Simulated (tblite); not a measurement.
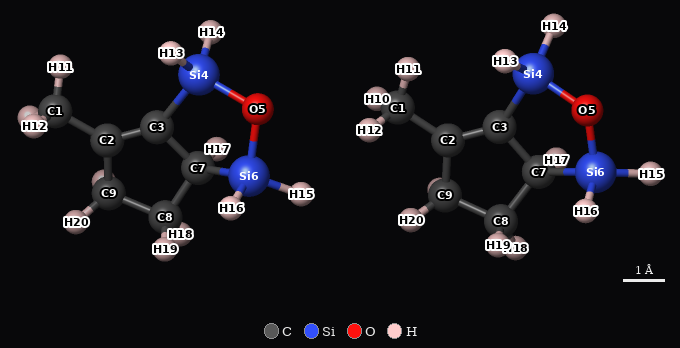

Two geometries of C₆H₁₂OSi₂, drawn at one scale. One is the start of a relaxation, the other its converged end. A ball-and-stick model, seen at a tilt.

Level of theory: GFN2-xTB geometry optimisation, gas phase in tblite 0.8.0. 

**Which geometry has the lower energy?**

The right one is the relaxed one. After 98 geometry steps the energy has fallen by 81.8 kJ/mol. An H atom moves most after the best rigid fit: 0.56 Å. Largest moves by element: H 0.56 Å, O 0.26 Å, Si 0.22 Å, C 0.16 Å. Among the contacts that change: O–Si 1.726 → 1.636 Å, O–Si 1.737 → 1.650 Å, C–Si 1.847 → 1.909 Å, C–C 1.485 → 1.535 Å. Bond angles that change, for instance: Si–O–Si 105.7° → 120.8°, C–Si–H 105.2° → 115.6°, Si–C–C 103.9° → 112.7°. Among other motions, torsion angles change about C–C by about 25°.

The GFN2-xTB geometry optimisation behind this (21 atoms in its input) took 3.4 s (wall time) on one thread of Intel Xeon at 2.5 GHz, with a peak memory of 0.18 GiB. The host was shared, so the time is rough.
